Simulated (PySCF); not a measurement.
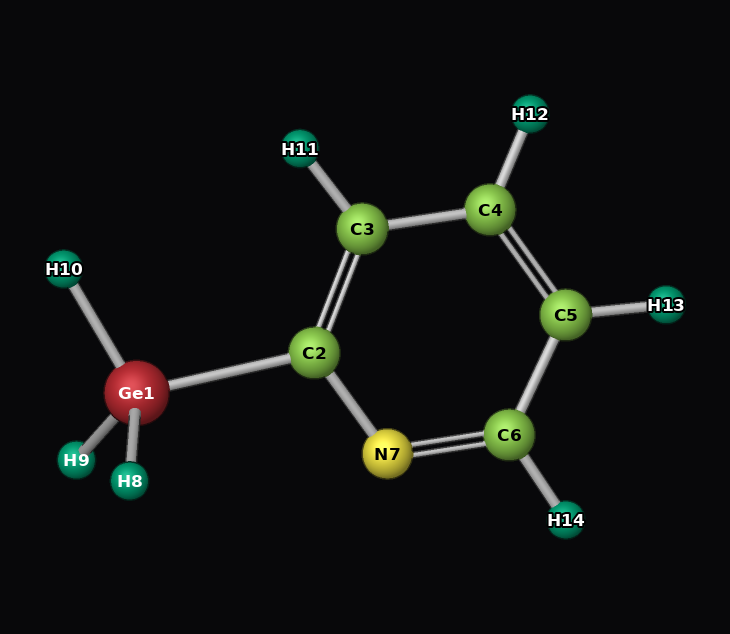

The questions are on isotropic NMR shieldings of the C atoms. The geometry was computed by an optimisation with PBE0-D3(BJ)/def2-SVP. No frequency run is at hand to confirm it as a minimum. Level of theory: GIAO PBE0/pcSseg-1 NMR shielding, non-relativistic, IEF-PCM dimethylsulfoxide (PySCF 2.14.0).

Which C atom is the most shielded (lowest chemical shift)?

C5 (54.7 ppm).

Which C atom is the least shielded (highest chemical shift)?

C2 (16.8 ppm).

How wide is the range of C shifts?

37.9 ppm.

List the isotropic NMR shieldings of the C atoms.

```tsv
atom	σ (ppm)
C2	16.8
C3	46.3
C4	41.8
C5	54.7
C6	28.1
```

The PBE0/pcSseg-1 NMR shielding run behind this (14 atoms in its input) took 20 s on one thread of Arm Neoverse V1, with a peak memory of 0.98 GiB. The host was shared with other jobs.
